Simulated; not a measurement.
# Ag chain started as a zigzag: one chain at several levels of theory, part 2 of 4

Aim: how far do the period, the moment and the conductance of the Ag chain started as a zigzag depend on the functional, the datasets and spin-orbit coupling, and at what cost?

DFT PBE, plane waves, PAW; relaxation of a chain's period (the session's first sound run).

So far. Step 2 (Relaxation of atoms and period, level PBE, cutoff 420 …): The cell's length comes to 2.735 Å with no moment. That is -44 % against the start, more than a small adjustment.

## (3) The wire at its relaxed period, level PBE, cutoff 420 eV

This step: DFT PBE, plane waves, PAW; channels and complex bands of a perfect chain.

At the relaxed period the Bloch states of the perfect chain are found at each energy: those that move forward count the open channels, and those that decay describe how a disturbance dies away inside the wire itself. An energy step of 0.035 eV is under the 0.039 eV that the program asks for its thermal average at 300 K.

Input file input.yaml:

```yaml
crystal:
  lattice:
    - [9.0, 0.0, 0.0]
    - [0.0, 7.5, 0.0]
    - [0.0, 0.0, 2.7351007196]
  atoms:
    - { symbol: Ag, position: [0.366665248, 0.5, 0.0] }
    - { symbol: Ag, position: [0.633334752, 0.5, 0.5] }
kpoints:
  mp_grid: { grid: [1, 1, 30] }
  band_path: { path: ["Γ", Z], npoints: 60 }
scf:
  occupations: { method: fermi_dirac, width: 0.05 }
hamiltonian:
  xc: pbe
output:
  transmission:
    e_range: [-2, 2]
    de: 0.035
    kmesh: [1, 1]
    reduced_basis: true
    leads: [[0, 0]]
  dos: { projected: true, e_range: [-6, 4] }
  write_potential: true
  write_density: true
  volumetric_format: npy
  elf: true
```

Run with:

```
$ dft run input.yaml --threads 4 --pin off --max-ram 8192MiB --backend cpu --events-out ev --progress --plain --runs-dir out
```

Numbers of over 12 decimals in the logs are rounded to 6 here.

Log:

```text
[...]
Crystal: 2 atoms, lattice volume = 184.619 Å³
Basis set: ecut = 420 eV, 3663 PW (Γ)
Bands: 23, of which v1, the nominal top of the filled ones, is band 19 counted from 1 (18 counted from 0)
Symmetry: 8 space group operations
[...]
k-points: 16 of 30
[...]
SCF iter   1: F=—  HF=-15179.142865 eV  |F-HF|=—  |Δ(HF+E_count)|=         —  Δρ=1.19e-3  dr2=5.86e-3  ethr=1.77e-3  ⟨swp⟩=6.0  Hψ=1576  notcnv=0
[...]
SCF iter   7: F=-15179.143517 eV  HF=-15179.143517 eV  |F-HF|=9.70e-9  |Δ(HF+E_count)|=   3.14e-7  Δρ=2.21e-6  dr2=1.23e-8  ethr=2.63e-10  ⟨swp⟩=4.4  Hψ=1026  notcnv=0
SCF 1 converged in 7 iterations: F = -15179.143517 eV  dr2 = 1.23e-8
[...]
NSCF: frozen V_eff on 61 k-points
transmission: 4 of 24 steps passed
transmission: 8 of 24 steps passed
[...]
transmission: 24 of 24 steps passed
WARN: The output density's exchange-correlation potential varies sharply where the density is thin. Do not read a vacuum level from v_tot or v_xc, or from such a field of the output density. On a cell that repeats whose density bears no net charge and no dipole along the vacuum's axis use v_es (v_loc + v_h of the components); under efield.dipole_correction with no amplitude use v_es + v_field, which holds any externa [...]
SCF converged after 7 iterations
Free energy (F): -15179.143517 eV
[...]
Internal energy: -15179.136400 eV  (E = F + TS)
E sigma→0 (E₀):  -15179.139959 eV
Entropy (-TS):   -0.007117 eV (-3.559 meV/atom)
Fermi energy:    -0.371157 eV
[...]
--- Band table (eV; the first three rows and the last of 16) ---
  k-point 0: bands = [... 15 lower, -3.2524, -3.2261, -3.0813, -2.7730, -0.6743, 1.5356, 1.5777, 3.9368]
  k-point 1: bands = [... 15 lower, -3.2626, -3.2240, -3.1024, -2.7836, -0.6495, 1.5717, 1.6163, 3.9656]
  k-point 2: bands = [... 15 lower, -3.2894, -3.2228, -3.1631, -2.8060, -0.5759, 1.6782, 1.7296, 4.0427]
  k-point 15: bands = [... 15 lower, -3.4820, -2.9030, -2.9030, 2.1308, 2.1308, 4.9357, 4.9357, 6.9845]
--- Transmission ---
  basis      : 595 plane waves across, 4 finite elements along
  points     : 1, standing for a mesh of 1 x 1
  filling    : by the input's occupations and mesh, since the crystals that have channels conduct as metals do. If one of these is a semiconductor, that mesh has misplaced its level
  energies   : 115 from -2.000000 to 1.990000 eV about the Fermi level, 0.035000 eV apart; the leads are filled to 0.000000 eV, and channels, transmission and decay are at -0.005000 eV
  crystal 0  : Ag2, at the sites [0, 0], period 2.7351 Å: whole cells are its period
    offset         : up to 0.0000 Å between an atom of the period and one for which it stands
    filled         : 1.3 meV under the level at which it is neutral
    channels       : 2.000000e0 a spin
    conductance    : 2.2957e14 S/m² at 300 K; may be off by some 0.0 % by where its bands' edges are placed, 0.0 % from the distance to neutral
```

The job ended after 27 s (4 threads of Arm Neoverse V1, shared host; peak memory 0.73 GiB).

Numbers from this step:

```yaml
energy_at_zero_smearing: -15179.1400 eV
channels_at_the_energy_nearest_the_fermi_level_one_spin: 2
conductance_of_the_lead_as_this_run_defines_it: 2.000 G₀
band_gap: 0 eV
```

The open channels of the lead, one spin by energy, zero at the Fermi level:

```csv
energy (eV),"open channels of the lead, one spin"
-2.0000,1
-1.7550,1
-1.5100,1
-1.2650,1
-0.9850,1
-0.7400,1
-0.4950,1
-0.2500,2
-0.0050,2
0.2400,2
0.4850,2
0.7650,2
1.0100,2
1.2550,2
1.5000,2
1.7450,2
```

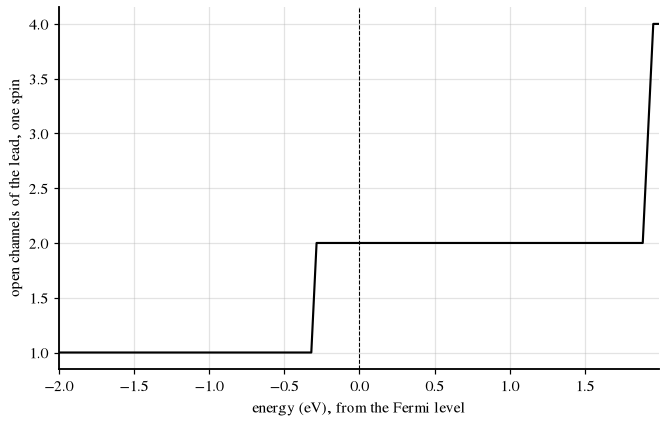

Open channels of the lead, one spin against energy.

The slowest values at each energy, most degenerate partners merged, listed up to 1.5 1/Å. Im kz of the slowest decaying states against energy, zero at the Fermi level:

```csv
energy (eV),decay 1 (Å⁻¹),decay 2 (Å⁻¹),decay 3 (Å⁻¹),decay 4 (Å⁻¹)
-2.000,0.316,0.368,0.377,0.485
-1.510,0.398,0.442,0.456,0.503
-0.985,0.373,0.435,0.472,0.603
-0.495,0.209,0.444,0.476,0.639
-0.005,0.433,0.459,0.653,0.735
0.485,0.403,0.422,0.656,0.785
1.010,0.344,0.354,0.647,0.831
1.500,0.249,0.250,0.626,0.852
```

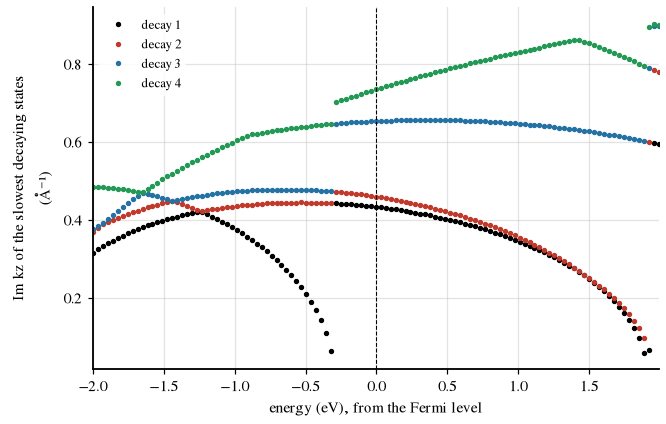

Im kz of the slowest decaying states against energy.

Electronic bands along the path, in eV, zero at the Fermi level:

```csv
point,band 16,band 17,band 18,band 19,band 20,band 21,band 22,band 23
Γ,-2.88,-2.85,-2.71,-2.40,-0.30,1.91,1.95,4.31
Z,-3.11,-2.53,-2.53,2.50,2.50,5.31,5.31,7.36
```

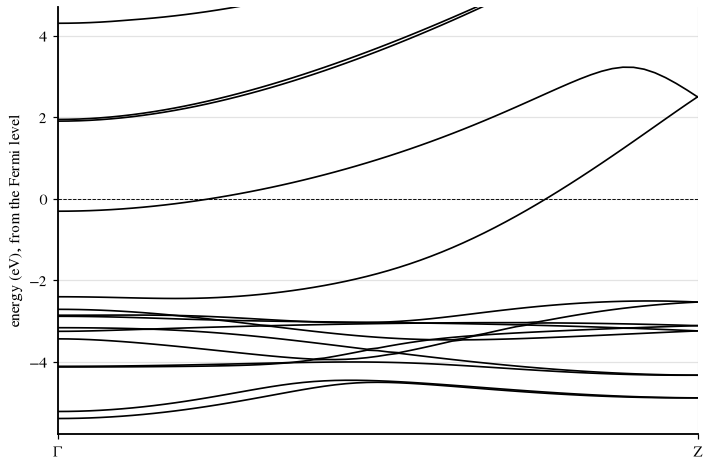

Electronic bands along the path.

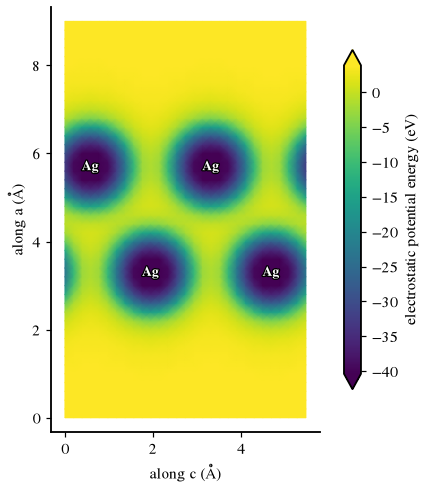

Electrostatic potential energy in the ca plane at fractional y = 0.500, with atoms of Ag within 0.2 Å of it. With pseudopotentials it is smooth inside the atoms' cores, unlike the true potential. The map starts off the cell's origin, so that atoms lie inside it.

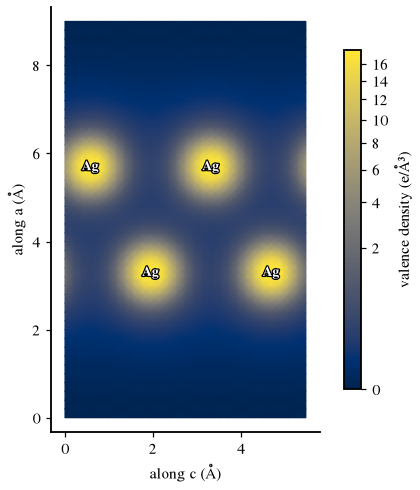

Valence density in the ca plane at fractional y = 0.500, with atoms of Ag within 0.2 Å of it. It is the smooth field of the valence electrons, not physical close to the nuclei. The map starts off the cell's origin, so that atoms lie inside it. The colour scale is stretched toward low values.

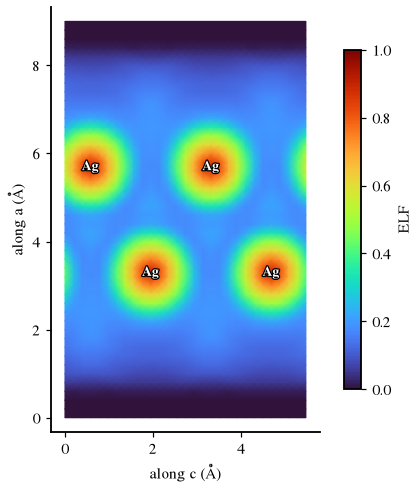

ELF in the ca plane at fractional y = 0.500, with atoms of Ag within 0.2 Å of it. It is the smooth field of the valence electrons, not physical close to the nuclei. The map starts off the cell's origin, so that atoms lie inside it.

By hand: the program gives 2.2957 × 10^14 S/m² over the cell's cross-section of 67.50 Å² = 6.750 × 10^-19 m², so one cell conducts 1.550 × 10^-4 S. Divided by G0 = 2e²/h = 7.748 × 10^-5 S this is 2.00 G0, a resistance of 6.45 kΩ.

At the computed energy nearest the Fermi level there are 2 channels a spin, and the thermal average gives 2.00 G₀.

## (4) Relaxation of atoms and period

This step: DFT LDA, plane waves, PAW; relaxation of a chain's period.

The relaxation is repeated under another functional. LDA has no gradient terms and tends to overbind, so it marks the short end of the likely bond lengths.

Input file input.yaml:

```yaml
crystal:
  lattice:
    - [9.0, 0.0, 0.0]
    - [0.0, 7.5, 0.0]
    - [0.0, 0.0, 4.8650412367]
  atoms:
    - { symbol: Ag, position: [0.428144769, 0.5, 0.0], spin: 0.5 }
    - { symbol: Ag, position: [0.571855231, 0.5, 0.5], spin: 0.5 }
magnetization:
  spin_polarized: true
kpoints:
  mp_grid: { grid: [1, 1, 17] }
scf:
  occupations: { method: fermi_dirac, width: 0.05 }
hamiltonian:
  xc: lda
relax:
  cell: { fix: [a, b, alpha, beta, gamma] }
  max_steps: 60
```

Log:

```text
[...]
Crystal: 2 atoms, lattice volume = 328.390 Å³
Basis set: ecut = 420 eV, 6395 PW (Γ)
Bands: 24, of which v1, the nominal top of the filled ones, is band 19 counted from 1 (18 counted from 0)
Symmetry: 8 space group operations
[...]
k-points: 9 of 17
[...]
Starting moments: Σ|m| = 1 μB on 2 of 2 sites
[...]
0.000000      -0.172071       0.000000
        0.000000       0.000000      -0.002265
  P = ⅓ Tr σ = -0.0016 GPa (-0.016 kbar)
--- Relaxed structure (14 steps of the walk, 14 accepted, 1 SCFs on fresh bases) ---
[...]
cell:  # Å, volume = 176.9926 Å³
    - [9.0, 0.0, 0.0]
    - [0.0, 7.5, 0.0]
    - [0.0, 0.0, 2.622113]
  atoms:
    - { symbol: Ag, position: [0.371517, 0.5, 0.0] }
    - { symbol: Ag, position: [0.628483, 0.5, 0.5] }
[key lines of the parts left out:]
SCF converged after 6 iterations
Magnetization: 0.0000 μB (19.0000 up, 19.0000 down)
Free energy (F): -14913.388978 eV
Fermi energy:    -0.624950 eV
```

Wall time 29 s (4 threads); peak memory 0.57 GiB; 1.8 min of CPU time.

The steps of the relaxation:

```csv
step,energy less that of the first step (eV),largest force component (eV/Å),pressure (GPa),volume (Å³)
1,0.0000,0.7705,-0.89,328.39
2,-0.2107,0.0630,-0.32,318.74
3,-0.2339,0.2132,-0.03,310.29
4,-0.2586,0.1763,-0.03,302.51
5,-0.2932,0.0663,-0.08,286.09
6,-0.3158,0.1071,-0.23,269.79
7,-0.3463,0.0389,-0.22,253.54
8,-0.3963,0.0644,-0.39,237.13
9,-0.5593,0.1129,-0.67,221.13
10,-0.7884,0.0877,-0.95,205.12
11,-1.0595,0.1226,-0.75,189.31
12,-1.1501,0.4100,-0.02,173.90
13,-1.1769,0.0758,0.15,176.34
14,-1.1778,0.0001,0.00,176.99
15*,-1.1764,0.0001,0.00,176.99
```

Relaxation steps marked * repeat the geometry before them on a plane-wave basis chosen anew for their cell, so energy and pressure can jump there.

Forces are held to the 8 operations that the run works with; a distortion that breaks them can't arise in this run.

```csv
cell as run,before,after,change
c (Å),4.865,2.622,-46.1 %
```

The atoms that moved most (Å, along periodic axes as changes of fractional coordinates times the final cell, across vacuum about the mean position):

```csv
atom,dx,dy,dz,length
Ag1,-0.510,0.000,0.000,0.510
Ag2,0.510,0.000,0.000,0.510
```

The relaxed structure:

```
Ag
1.0
     9.00000    0.00000    0.00000
     0.00000    7.50000    0.00000
     0.00000    0.00000    2.62211
Ag
2
Direct
  0.37152 0.50000 0.00000
  0.62848 0.50000 0.50000
```

The cell's length comes to 2.622 Å, -4.1 % against the first run, with no moment. That is -46 % against the start, more than a small adjustment.

## (5) The perfect wire, level LDA, cutoff 420 eV

This step: DFT LDA, plane waves, PAW; channels and complex bands of a perfect chain.

The channels are counted again under LDA, at the period that it gave.

Input file input.yaml:

```yaml
crystal:
  lattice:
    - [9.0, 0.0, 0.0]
    - [0.0, 7.5, 0.0]
    - [0.0, 0.0, 2.62211272]
  atoms:
    - { symbol: Ag, position: [0.371517064, 0.5, 0.0] }
    - { symbol: Ag, position: [0.628482936, 0.5, 0.5] }
kpoints:
  mp_grid: { grid: [1, 1, 31] }
  band_path: { path: ["Γ", Z], npoints: 60 }
scf:
  occupations: { method: fermi_dirac, width: 0.05 }
hamiltonian:
  xc: lda
output:
  transmission:
    e_range: [-2, 2]
    de: 0.035
    kmesh: [1, 1]
    reduced_basis: true
    leads: [[0, 0]]
  dos: { projected: true, e_range: [-6, 4] }
```

Log:

```text
[...]
Crystal: 2 atoms, lattice volume = 176.993 Å³
Basis set: ecut = 420 eV, 3483 PW (Γ)
Bands: 23, of which v1, the nominal top of the filled ones, is band 19 counted from 1 (18 counted from 0)
Symmetry: 8 space group operations
[...]
k-points: 16 of 31
[...]
k-point 15: bands = [... 15 lower, -3.6597, -3.0317, -2.9754, 1.7646, 2.4456, 5.0620, 5.5341, 6.8937]
--- Transmission ---
  basis      : 595 plane waves across, 4 finite elements along
  points     : 1, standing for a mesh of 1 x 1
[...]
crystal 0  : Ag2, at the sites [0, 0], period 2.6221 Å: whole cells are its period
[...]
filled         : 38.3 meV over the level at which it is neutral
    channels       : 2.000000e0 a spin
[...]
[key lines of the parts left out:]
SCF converged after 7 iterations
Free energy (F): -14913.378371 eV
Fermi energy:    -0.578772 eV
```

Wall time 25 s (4 threads); peak memory 0.7 GiB.

Open channels of the lead, one spin against energy, zero at the Fermi level:

```csv
energy (eV),"open channels of the lead, one spin"
-2.000,1
-1.790,1
-1.615,1
-1.405,1
-1.195,1
-0.985,1
-0.810,1
-0.600,1
-0.390,2
-0.215,2
-0.005,2
0.205,2
0.415,2
0.590,2
0.800,2
1.010,2
1.185,2
1.395,2
1.605,2
1.815,3
```

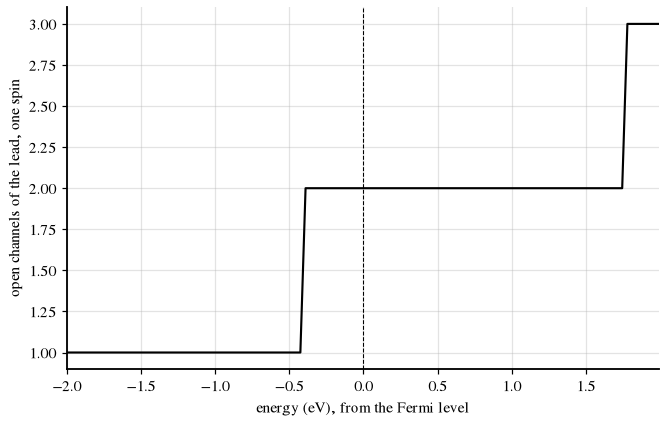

Open channels of the lead, one spin against energy.

At the computed energy nearest the Fermi level there are 2 channels a spin, and the thermal average gives 2.00 G₀.

## (6) Relaxation of atoms and period, cutoff 500 eV

This step: DFT r2SCAN, plane waves, PAW; relaxation of a chain's period.

The relaxation is repeated under another functional. r2SCAN also reads the kinetic-energy density; it often gives larger moments and wider gaps than PBE, at a higher cost. Against the first PBE run of this kind, the cutoff is 500 eV against 420.

Input file input.yaml:

```yaml
crystal:
  lattice:
    - [9.0, 0.0, 0.0]
    - [0.0, 7.5, 0.0]
    - [0.0, 0.0, 4.8650412367]
  atoms:
    - { symbol: Ag, position: [0.428144769, 0.5, 0.0], spin: 0.5 }
    - { symbol: Ag, position: [0.571855231, 0.5, 0.5], spin: 0.5 }
magnetization:
  spin_polarized: true
kpoints:
  mp_grid: { grid: [1, 1, 17] }
scf:
  occupations: { method: fermi_dirac, width: 0.05 }
hamiltonian:
  xc: r2scan
relax:
  cell: { fix: [a, b, alpha, beta, gamma] }
  max_steps: 60
```

Log:

```text
[...]
Crystal: 2 atoms, lattice volume = 328.390 Å³
Basis set: ecut = 500 eV, 8367 PW (Γ), exchange–correlation on 288×240×144 points (64 copies of the dense FFT grid, shifted against one another)
Bands: 24, of which v1, the nominal top of the filled ones, is band 19 counted from 1 (18 counted from 0)
Symmetry: 8 space group operations
[...]
0.000000      -0.194143       0.000000
        0.000000       0.000000      -0.013401
  P = ⅓ Tr σ = -0.0062 GPa (-0.062 kbar)
--- Relaxed structure (14 steps of the walk, 14 accepted, 1 SCFs on fresh bases) ---
[...]
cell:  # Å, volume = 181.8227 Å³
    - [9.0, 0.0, 0.0]
    - [0.0, 7.5, 0.0]
    - [0.0, 0.0, 2.693669]
  atoms:
    - { symbol: Ag, position: [0.368445, 0.5, 0.0] }
    - { symbol: Ag, position: [0.631555, 0.5, 0.5] }
[key lines of the parts left out:]
SCF converged after 8 iterations
Magnetization: -0.0000 μB (19.0000 up, 19.0000 down)
Free energy (F): -15205.488682 eV
Fermi energy:    -0.277614 eV
```

The job ended after 2.8 min (4 threads; peak memory 1.3 GiB; 11 min of CPU time).

Relaxation path:

```csv
step,energy less that of the first step (eV),largest force component (eV/Å),pressure (GPa),volume (Å³)
1,0.0000,0.5030,-0.64,328.39
2,-0.0992,0.0592,-0.27,320.77
3,-0.1163,0.1544,-0.05,313.30
4,-0.1342,0.1578,-0.03,305.67
5,-0.1652,0.0797,-0.21,289.66
6,-0.1864,0.1183,-0.24,273.89
7,-0.2120,0.0183,-0.18,257.89
8,-0.2409,0.0872,-0.29,242.04
9,-0.3531,0.1227,-0.51,226.24
10,-0.5280,0.1163,-0.76,210.25
11,-0.7310,0.1383,-0.57,194.25
12,-0.8123,0.2120,0.15,178.23
13,-0.8286,0.0004,-0.02,182.07
14,-0.8286,0.0018,0.00,181.82
15*,-0.8266,0.0020,-0.01,181.82
```

Relaxation steps marked * repeat the geometry before them on a plane-wave basis chosen anew for their cell, so energy and pressure can jump there.

Forces are held to the 8 operations that the run works with; a distortion that breaks them can't arise in this run.

```csv
cell as run,before,after,change
c (Å),4.865,2.694,-44.6 %
```

The atoms that moved most (Å, along periodic axes as changes of fractional coordinates times the final cell, across vacuum about the mean position):

```csv
atom,dx,dy,dz,length
Ag1,-0.537,0.000,0.000,0.537
Ag2,0.537,0.000,0.000,0.537
```

The relaxed structure:

```
Ag
1.0
     9.00000    0.00000    0.00000
     0.00000    7.50000    0.00000
     0.00000    0.00000    2.69367
Ag
2
Cartesian
  3.3160 3.7500 0.0000
  5.6840 3.7500 1.3468
```

The cell's length comes to 2.694 Å, -1.5 % against the first run, with no moment. That is -45 % against the start, more than a small adjustment.

## (7) The perfect wire, level r2SCAN, cutoff 500 eV

This step: DFT r2SCAN, plane waves, PAW; channels and complex bands of a perfect chain.

The channels are counted again under r2SCAN, at the period that it gave. Its window is narrower, to save time.

Input file input.yaml:

```yaml
crystal:
  lattice:
    - [9.0, 0.0, 0.0]
    - [0.0, 7.5, 0.0]
    - [0.0, 0.0, 2.6936688932]
  atoms:
    - { symbol: Ag, position: [0.368444943, 0.5, 0.0] }
    - { symbol: Ag, position: [0.631555057, 0.5, 0.5] }
kpoints:
  mp_grid: { grid: [1, 1, 30] }
  band_path: { path: ["Γ", Z], npoints: 60 }
scf:
  occupations: { method: fermi_dirac, width: 0.05 }
hamiltonian:
  xc: r2scan
output:
  transmission:
    e_range: [-0.7, 0.7]
    de: 0.035
    kmesh: [1, 1]
    reduced_basis: true
    leads: [[0, 0]]
  dos: { projected: true, e_range: [-6, 4] }
```

Log:

```text
[...]
Crystal: 2 atoms, lattice volume = 181.823 Å³
Basis set: ecut = 500 eV, 4579 PW (Γ), exchange–correlation on 288×240×80 points (64 copies of the dense FFT grid, shifted against one another)
Bands: 23, of which v1, the nominal top of the filled ones, is band 19 counted from 1 (18 counted from 0)
Symmetry: 8 space group operations
[...]
k-points: 16 of 30
[...]
k-point 15: bands = [... 15 lower, -3.7348, -3.0764, -3.0764, 2.4401, 2.4401, 5.4768, 5.4768, 7.4565]
--- Transmission ---
  basis      : 711 plane waves across, 4 finite elements along
  points     : 1, standing for a mesh of 1 x 1
[...]
crystal 0  : Ag2, at the sites [0, 0], period 2.6937 Å: whole cells are its period
[...]
filled         : 12.6 meV under the level at which it is neutral
    channels       : 2.000000e0 a spin
[...]
[key lines of the parts left out:]
SCF converged after 7 iterations
Free energy (F): -15205.481540 eV
Fermi energy:    -0.273873 eV
```

Run time: 21 s. Hardware: 4 threads; peak memory 0.99 GiB.

Table of open channels of the lead, one spin by energy, zero at the Fermi level:

```csv
energy (eV),"open channels of the lead, one spin"
-0.700,1
-0.595,1
-0.490,1
-0.385,1
-0.315,2
-0.210,2
-0.105,2
0.000,2
0.105,2
0.210,2
0.315,2
0.385,2
0.490,2
0.595,2
0.700,2
```

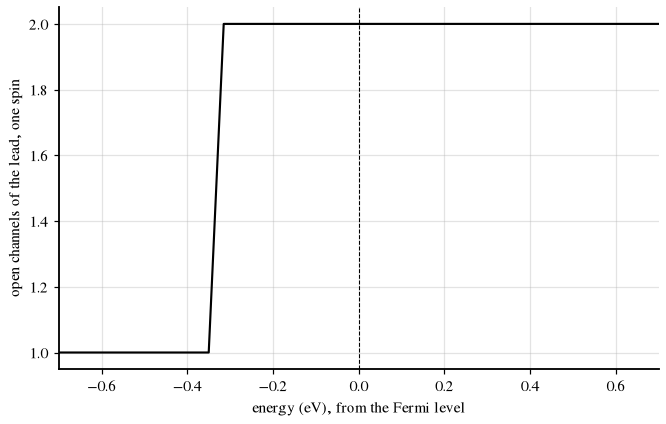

Open channels of the lead, one spin against energy.

At the computed energy nearest the Fermi level there are 2 channels a spin, and the thermal average gives 2.00 G₀.

(Part 2 of 4 ends here.)

[Logs are printed without paths, hosts, clocks, repeated set-up lines and the standing remarks that a program may print on its own settings, such as how far it seeks lower states.]

[Hosts, paths, dates, database ids (printed as entryN), source tags and the programs' standing remarks are cut or masked in the printed files.]
